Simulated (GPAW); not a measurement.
Consider wurtzite (GaN)1-x(AlN)x, x = 0.25.

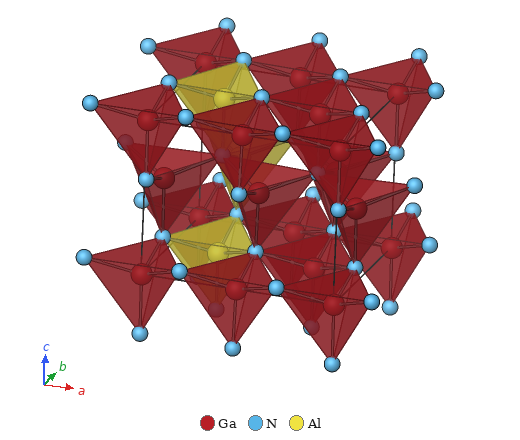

The structure (gallium red, nitrogen blue, aluminium yellow). Some periodic images of atoms are drawn too.

```xyz
16
Lattice="6.3395 0.0000 0.0000 0.0000 5.4902 0.0000 0.0000 0.0000 5.1342" Properties=species:S:1:pos:R:3 pbc="T T T"
Ga    0.0281    5.4849    5.1342
N     0.0536    1.8525    0.6047
Ga    0.0230    1.8344    2.5674
N     0.0559    5.4666    3.1734
Al    1.5837    2.7602    5.1326
N     1.5871    4.5123    0.6808
Al    1.5860    4.5594    2.5660
N     1.5829    2.8077    3.2472
Ga    3.1460    5.4848    5.1342
N     3.1133    1.8519    0.6043
Ga    3.1412    1.8337    2.5671
N     3.1166    5.4655    3.1729
Ga    4.7533    2.7340    0.0062
N     4.7562    4.5858    0.6175
Ga    4.7559    4.5834    2.5726
N     4.7516    2.7317    3.1864
```

Absorber: atom 2, with 1 Al at 1.88 Å, 2 Ga at 1.95 Å and 1 Ga at 1.96 Å (distorted tetrahedral). Method: GPAW, LDA, excited-electron core hole (neutral cell), 16-atom cell with 5.1 Å between holes, 4×4×5 k points, dipole transitions, Gaussian full width 0.9 eV up to 4 eV, rising linearly to 3.5 eV at 25 eV.

Predict the near-edge structure at the N K edge.

Main maxima up to 24 eV above the zero (height): 3.3 eV (2.36), 4.6 eV (2.55), 7.1 eV (1.76) and 21.9 eV (1.03). A K edge sees empty p states on the absorber. The total-energy difference is 403.06 eV. One term is added: -7.76 eV, since the hole is spin-paired here and a spin-polarised one costs that much less in the free atom (computed apart). The photon energy is then 395.30 eV. The functional leaves an error in such absolute values: in the free atom LDA prices this hole 3.5 eV below PBE (computed apart), and PBE is itself good to a few eV.

The N K spectrum (energy from the bottom of the conduction band, which holds the excited electron; intensity scaled to a mean of 1 over the first 20 eV):

| E (eV) | isotropic | ε ∥ x | ε ∥ y | ε ∥ z |
| --- | --- | --- | --- | --- |
| -2.0 | 0.00 | 0.00 | 0.00 | 0.00 |
| -0.5 | 0.00 | 0.00 | 0.00 | 0.00 |
| 1.0 | 0.11 | 0.16 | 0.11 | 0.07 |
| 2.5 | 1.60 | 1.38 | 1.53 | 1.88 |
| 4.0 | 2.31 | 2.01 | 2.63 | 2.30 |
| 5.5 | 1.93 | 1.83 | 2.03 | 1.94 |
| 7.0 | 1.75 | 1.89 | 1.46 | 1.90 |
| 8.5 | 1.05 | 1.23 | 0.94 | 1.00 |
| 10.0 | 0.79 | 0.97 | 1.00 | 0.41 |
| 11.5 | 0.78 | 0.82 | 0.90 | 0.62 |
| 13.0 | 0.50 | 0.40 | 0.41 | 0.69 |
| 14.5 | 0.36 | 0.30 | 0.31 | 0.47 |
| 16.0 | 0.46 | 0.42 | 0.43 | 0.53 |
| 17.5 | 0.58 | 0.55 | 0.51 | 0.66 |
| 19.0 | 0.79 | 0.86 | 0.76 | 0.76 |
| 20.5 | 0.93 | 1.06 | 0.97 | 0.76 |
| 22.0 | 1.03 | 1.13 | 1.06 | 0.89 |
| 23.5 | 0.86 | 0.89 | 0.80 | 0.88 |

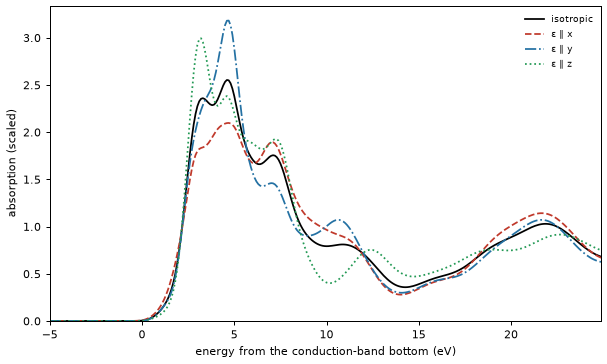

The N K edge.

The holes are only 5.1 Å apart, so the shape is probably not converged with cell size; no larger cell was run here. The mesh is coarse (0.29 Å⁻¹ between points), so small maxima may be mesh ripples.

Wall times of the underlying runs (GPAW, LDA, AlGa3N4, 16 atoms, cutoff 500 eV), all on 4 MPI ranks of Arm Neoverse V2, shared host:

| run | k-mesh | spectrum's k-mesh | empty bands | core hole | wall time |
| --- | --- | --- | --- | --- | --- |
| SCF | 4×4×4 | – | – | – | 43 s |
| core-level spectrum | 3×3×3 | 4×4×5 | 93 | XCH | 1.9 min |

[Banner, clock and machine lines of the logs are left out without a mark of their own.]

[Logs are printed without paths, hosts, clocks, repeated set-up lines and the standing remarks that a program may print on its own settings, such as how far it seeks lower states.]

[Hosts, paths, dates, database ids (printed as entryN), source tags and the programs' standing remarks are cut or masked in the printed files.]

[Lists of maxima count a maximum above −3 eV only where it reaches 4 % of the highest in the window and stands out from its surroundings by 2 % of it (1.5 % where it reaches 55 %); shoulders and weaker maxima are passed over, and of the rest the first, up to two pre-edge ones and the few strongest are named.]
